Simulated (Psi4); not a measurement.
# Single-point calculation, with input and output: SiO

- system: SiO, SMILES O=[Si]
- method: CCSD/6-311+G**, RHF (Psi4 1.11)

The geometry comes from this level: PBE0-D4/def2-TZVP.

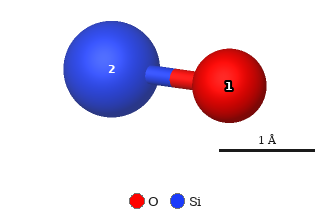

Figure 1. The structure (ball-and-stick view, seen at a tilt; atoms are numbered from 1 in the order of the input).

## Input file (osi.py)
```python
import psi4

psi4.set_memory('1600 MB')
psi4.set_num_threads(1)
psi4.core.set_output_file('output.dat', False)

geom = psi4.geometry("""
0 1
O     -0.640700     0.231500    -0.324000
Si     0.640700    -0.231500     0.324000
symmetry c1
""")

psi4.set_options(dict(basis='6-311+G**', scf_type='pk', num_frozen_docc=6, guess='huckel'))

result, w = psi4.energy("ccsd", return_wfn=True)
print('E =', round(result, 9))
```

Launched with:
```bash
python osi.py
```

## What the program printed
```
=> Loading Basis Set <=

    Name: 6-311+G**
    Role: ORBITAL
    Keyword: BASIS

         ---------------------------------------------------------
                                   SCF
                              RHF Reference
                        1 Threads,   1525 MiB Core
         ---------------------------------------------------------

  ==> Geometry <==

    Molecular point group: c1
    Full point group: C_inf_v

    Geometry (in Angstrom), charge = 0, multiplicity = 1:

       Center              X                  Y                   Z               Mass
    ------------   -----------------  -----------------  -----------------  -----------------
         O           -0.000000000000    -0.000000000000    -0.959922532603    15.994914619570
         SI           0.000000000000     0.000000000000     0.548805063751    27.976926534650

  Running in c1 symmetry.

  Rotational constants: A = ************  B =      0.72773  C =      0.72773 [cm^-1]
  Rotational constants: A = ************  B =  21816.65947  C =  21816.65947 [MHz]
  Nuclear repulsion =   39.283332351226669

  Charge       = 0
  Multiplicity = 1
  Electrons    = 22
  Nalpha       = 11
  Nbeta        = 11

  ==> Algorithm <==

  SCF Algorithm Type is PK.
  DIIS enabled.
  MOM disabled.
  Fractional occupation disabled.
  Guess Type is HUCKEL.
  Energy threshold   = 1.00e-08
  Density threshold  = 1.00e-08
  Integral threshold = 1.00e-12

  ==> Primary Basis <==

  Basis Set: 6-311+G**
    Blend: 6-311+G**
    Number of shells: 24
    Number of basis functions: 52
    Number of Cartesian functions: 54
    Spherical Harmonics?: true
    Max angular momentum: 2

  ==> Integral Setup <==

  Using in-core PK algorithm.
   Calculation information:
      Number of atoms:                   2
      Number of AO shells:              24
      Number of primitives:             44
      Number of atomic orbitals:        54
      Number of basis functions:        52

      Integral cutoff                 1.00e-12
      Number of threads:                 1

  Performing in-core PK
  Using 1900262 doubles for integral storage.
  We computed 43930 shell quartets total.
  Whereas there are 45150 unique shell quartets.

  ==> DiskJK: Disk-Based J/K Matrices <==

    J tasked:                  Yes
    K tasked:                  Yes
    wK tasked:                  No
    Memory [MiB]:             1144
    Schwarz Cutoff:          1E-12

  Minimum eigenvalue in the overlap matrix is 3.0104705522E-03.
  Reciprocal condition number of the overlap matrix is 6.4032606887E-04.
    Using symmetric orthogonalization.

  ==> Pre-Iterations <==

   -------------------------------------------------------
    Irrep   Nso     Nmo     Nalpha   Nbeta   Ndocc  Nsocc
   -------------------------------------------------------
     A         52      52      11      11      11       0
   -------------------------------------------------------
    Total      52      52      11      11      11       0
   -------------------------------------------------------

  ==> Iterations <==

                        Total Energy        Delta E     RMS |[F,P]|

   @RHF iter   1:  -363.54741234297893   -3.63547e+02   1.95885e-02 DIIS/ADIIS
   @RHF iter   2:  -363.79930637643776   -2.51894e-01   4.87261e-03 DIIS/ADIIS
   @RHF iter   3:  -363.81291874128641   -1.36124e-02   2.79569e-03 DIIS/ADIIS
   @RHF iter   4:  -363.82012983663753   -7.21110e-03   7.03040e-04 DIIS/ADIIS
   @RHF iter   5:  -363.82076449649747   -6.34660e-04   1.26153e-04 DIIS/ADIIS
   @RHF iter   6:  -363.82081395510374   -4.94586e-05   4.12181e-05 DIIS
   @RHF iter   7:  -363.82082176647987   -7.81138e-06   1.39214e-05 DIIS
   @RHF iter   8:  -363.82082237136683   -6.04887e-07   8.85946e-07 DIIS
   @RHF iter   9:  -363.82082237457058   -3.20375e-09   1.59263e-07 DIIS
   @RHF iter  10:  -363.82082237466926   -9.86802e-11   2.24431e-08 DIIS
   @RHF iter  11:  -363.82082237467085   -1.59162e-12   3.36469e-09 DIIS
  Energy and wave function converged.

  ==> Post-Iterations <==

    Orbital Energies [Eh]
    ---------------------

    Doubly Occupied:

       1A    -68.827453     2A    -20.535395     3A     -6.174632
       4A     -4.277196     5A     -4.276070     6A     -4.276070
       7A     -1.270520     8A     -0.612612     9A     -0.476739
      10A     -0.476739    11A     -0.439408

    Virtual:

      12A      0.023738    13A      0.023738    14A      0.059403
      15A      0.075718    16A      0.104241    17A      0.104241
      18A      0.190008    19A      0.307472    20A      0.309417
      21A      0.309417    22A      0.375626    23A      0.387623
      24A      0.387623    25A      0.482021    26A      0.653335
      27A      0.783585    28A      0.783585    29A      0.881274
      30A      0.881274    31A      1.235174    32A      1.348090
      33A      1.348090    34A      1.420266    35A      1.431291
      36A      1.431291    37A      1.436468    38A      1.775034
      39A      3.225939    40A      3.225939    41A      3.369321
      42A      3.369321    43A      3.906824    44A      5.550913
      45A      5.550913    46A      5.656132    47A      6.018011
      48A     12.139442    49A     12.139442    50A     12.403379
      51A     51.548235    52A    143.764070

    Final Occupation by Irrep:
              A
    DOCC [    11 ]
    NA   [    11 ]
    NB   [    11 ]

  @RHF Final Energy:  -363.82082237467085

   => Energetics <=

    Nuclear Repulsion Energy =             39.2833323512266688
    One-Electron Energy =                -582.9226428344320539
    Two-Electron Energy =                 179.8184881085344671
    Total Energy =                       -363.8208223746709109

Computation Completed

Properties will be evaluated at   0.000000,   0.000000,   0.000000 [a0]

Properties computed using the SCF density matrix

 Multipole Moments:

 ------------------------------------------------------------------------------------
     Multipole            Electronic (a.u.)      Nuclear  (a.u.)        Total (a.u.)
 ------------------------------------------------------------------------------------

 L = 1.  Multiply by 2.5417464519 to convert [e a0] to [Debye]
 Dipole X            :         -0.0000000            0.0000000           -0.0000000
 Dipole Y            :          0.0000000            0.0000000            0.0000000
 Dipole Z            :          1.5049202            0.0073522            1.5122724
 Magnitude           :                                                    1.5122724

 ------------------------------------------------------------------------------------

	total time  =          1 seconds =       0.02 minutes
 MINTS: Wrapper to libmints.

   Calculation information:
      Number of threads:                 1
      Number of atoms:                   2
      Number of AO shells:              24
      Number of SO shells:              24
      Number of primitives:             44
      Number of atomic orbitals:        54
      Number of basis functions:        52

      Number of irreps:                  1
      Integral cutoff                 1.00e-12
      Number of functions per irrep: [  52 ]

 OEINTS: Overlap, kinetic, potential, dipole, and quadrupole integrals
         stored in file 35.

      Computing two-electron integrals...done
      Computed 225465 non-zero two-electron integrals.
        Stored in file 33.

	Wfn Parameters:
	--------------------
	Wavefunction         = CCSD
	Number of irreps     = 1
	Number of MOs        = 52
	Number of active MOs = 46
	AO-Basis             = NONE
	Semicanonical        = false
	Reference            = RHF
	Print Level          = 1

	IRREP	# MOs	# FZDC	# DOCC	# SOCC	# VIRT	# FZVR
	-----	-----	------	------	------	------	------
	 A	   52	    6	    5	    0	    41	    0
	Transforming integrals...
	IWL integrals will be deleted.
	(OO|OO)...
	Presorting SO-basis two-electron integrals.
	Sorting File: SO Ints (nn|nn) nbuckets = 1
	Constructing frozen core operators
	Starting first half-transformation.
	Sorting half-transformed integrals.
	First half integral transformation complete.
	Starting second half-transformation.
	Two-electron integral transformation complete.
	(OO|OV)...
	Starting second half-transformation.
	Two-electron integral transformation complete.
	(OO|VV)...
	Starting second half-transformation.
	Two-electron integral transformation complete.
	(OV|OO)...
	Starting first half-transformation.
	Sorting half-transformed integrals.
	First half integral transformation complete.
	Starting second half-transformation.
	Two-electron integral transformation complete.
	(OV|OV)...
	Starting second half-transformation.
	Two-electron integral transformation complete.
	(OV|VV)...
	Starting second half-transformation.
	Two-electron integral transformation complete.
	(VV|OO)...
	Starting first half-transformation.
	Sorting half-transformed integrals.
	First half integral transformation complete.
	Starting second half-transformation.
	Two-electron integral transformation complete.
	(VV|OV)...
	Starting second half-transformation.
	Two-electron integral transformation complete.
	(VV|VV)...
	Starting second half-transformation.
	Two-electron integral transformation complete.
	Frozen core energy     =   -375.14155309469243

	Size of irrep 0 of <ab|cd> integrals:      2.826 (MW) /     22.606 (MB)
	Total:                                     2.826 (MW) /     22.606 (MB)

	Size of irrep 0 of <ia|bc> integrals:      0.345 (MW) /      2.757 (MB)
	Total:                                     0.345 (MW) /      2.757 (MB)

	Size of irrep 0 of tijab amplitudes:       0.042 (MW) /      0.336 (MB)
	Total:                                     0.042 (MW) /      0.336 (MB)

	Nuclear Rep. energy          =     39.28333235122667
	SCF energy                   =   -363.82082237467085
	One-electron energy          =    -49.37316815152948
	Two-electron energy          =     21.41056652032507
	Reference energy             =   -363.82082237467017

	total time  =          1 seconds =       0.02 minutes
            **************************
            *                        *
            *        CCENERGY        *
            *                        *
            **************************

    Nuclear Rep. energy (wfn)     =   39.283332351226669
    SCF energy          (wfn)     = -363.820822374670854
    Reference energy    (file100) = -363.820822374670172

    Input parameters:
    -----------------
    Wave function   =     CCSD
    Reference wfn   =     RHF
    Brueckner       =     No
    Memory (Mbytes) =     1600.0
    Maxiter         =     50
    R_Convergence   =     1.0e-07
    E_Convergence   =     1.0e-06
    Restart         =     Yes
    DIIS            =     Yes
    AO Basis        =     NONE
    ABCD            =     NEW
    Cache Level     =     2
    Cache Type      =     LOW
    Print Level     =     1
    Num. of threads =     1
    # Amps to Print =     10
    Print MP2 Amps? =     No
    Analyze T2 Amps =     No
    Print Pair Ener =     No
    Local CC        =     No
    SCS-MP2         =     False
    SCSN-MP2        =     False
    SCS-CCSD        =     False

MP2 correlation energy -0.2883986983971125
                Solving CC Amplitude Equations
                ------------------------------
  Iter             Energy              RMS        T1Diag      D1Diag    New D1Diag    D2Diag
  ----     ---------------------    ---------   ----------  ----------  ----------   --------
     0        -0.288398698397112    0.000e+00    0.000000    0.000000    0.000000    0.146767
     1        -0.272750503474535    9.961e-02    0.024801    0.051601    0.051601    0.169122
     2        -0.286276921077375    4.825e-02    0.021155    0.043698    0.043698    0.179275
     3        -0.291236690553484    1.906e-02    0.026901    0.056066    0.056066    0.189945
     4        -0.290687142280796    4.439e-03    0.028026    0.058542    0.058542    0.190690
     5        -0.290855968975370    2.137e-03    0.028698    0.060155    0.060155    0.190272
     6        -0.290890140439733    6.811e-04    0.028876    0.060598    0.060598    0.190091
     7        -0.290870619028285    2.547e-04    0.028921    0.060725    0.060725    0.189977
     8        -0.290869831070020    6.436e-05    0.028933    0.060759    0.060759    0.189965
     9        -0.290870454315873    2.297e-05    0.028936    0.060767    0.060767    0.189967
    10        -0.290869167146860    9.132e-06    0.028937    0.060769    0.060769    0.189969
    11        -0.290869242800009    3.496e-06    0.028936    0.060768    0.060768    0.189969
    12        -0.290869037968312    1.393e-06    0.028936    0.060768    0.060768    0.189969
    13        -0.290868991257046    4.190e-07    0.028936    0.060768    0.060768    0.189969
    14        -0.290869005514806    1.179e-07    0.028936    0.060768    0.060768    0.189969
    15        -0.290869000758793    4.867e-08    0.028936    0.060768    0.060768    0.189969

    Iterations converged.

    Largest TIA Amplitudes:
              2   0        -0.0486019323
              3   1        -0.0486019255
              2   4        -0.0287391040
              3   5        -0.0287391014
              1   6         0.0203215744
              3  21         0.0145058381
              2  20         0.0145058352
              2  11        -0.0140661232
              3  12        -0.0140661223
              1  14         0.0087919356

    Largest TIjAb Amplitudes:
      4   4   0   0        -0.0472994015
      4   4   1   1        -0.0472993987
      3   3   1   1        -0.0432938070
      2   2   0   0        -0.0432937980
      4   4   0   4        -0.0333930525
      4   4   4   0        -0.0333930525
      4   4   1   5        -0.0333930512
      4   4   5   1        -0.0333930512
      4   4   6   6        -0.0300488263
      2   3   0   1        -0.0293657673

    SCF energy       (wfn)                    = -363.820822374670854
    Reference energy (file100)                = -363.820822374670172

    Opposite-spin MP2 correlation energy      =   -0.212668434207108
    Same-spin MP2 correlation energy          =   -0.075730264190004
    Singles MP2 correlation energy            =   -0.000000000000000
    MP2 correlation energy                    =   -0.288398698397112
      * MP2 total energy                      = -364.109221073067260

    Opposite-spin CCSD correlation energy     =   -0.228681886777453
    Same-spin CCSD correlation energy         =   -0.062187113981340
    Singles CCSD correlation energy           =    0.000000000000000
    CCSD correlation energy                   =   -0.290869000758793
      * CCSD total energy                     = -364.111691375428961
```

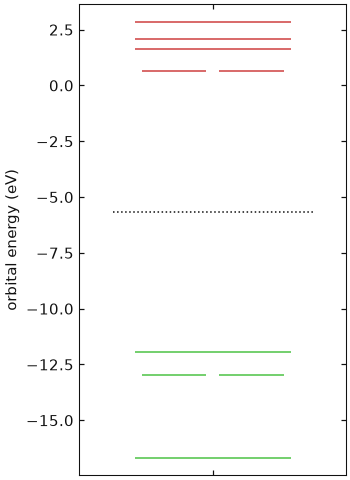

Figure 2. Orbital energies near the frontier (SCF reference); the dotted line parts filled from empty levels, and levels within 0.02 eV of each other stand side by side. Highest filled −11.96 eV, lowest empty 0.65 eV, 12.61 eV apart.

## Summary

| quantity | value |
| --- | --- |
| outcome | converged |
| total energy | −364.111691 hartree |
| SCF energy | −363.820822 hartree |
| MP2 energy | −364.109221 hartree |
| CCSD energy | −364.111691 hartree |
| correlation energy | −0.290869 hartree |
| basis functions | 52 |
| T1 diagnostic | 0.029 |
| HOMO of the SCF reference | −11.96 eV |
| LUMO of the SCF reference | 0.65 eV |
| hardware | 1 thread of Intel Xeon (Sapphire Rapids), 192 GiB of memory available, shared host |
| wall time | 8.1 s (CPU time 5 s; the host was busy) |
| peak memory | 0.23 GiB |

## Remarks

The record of the run, not the program, notes: large T1.
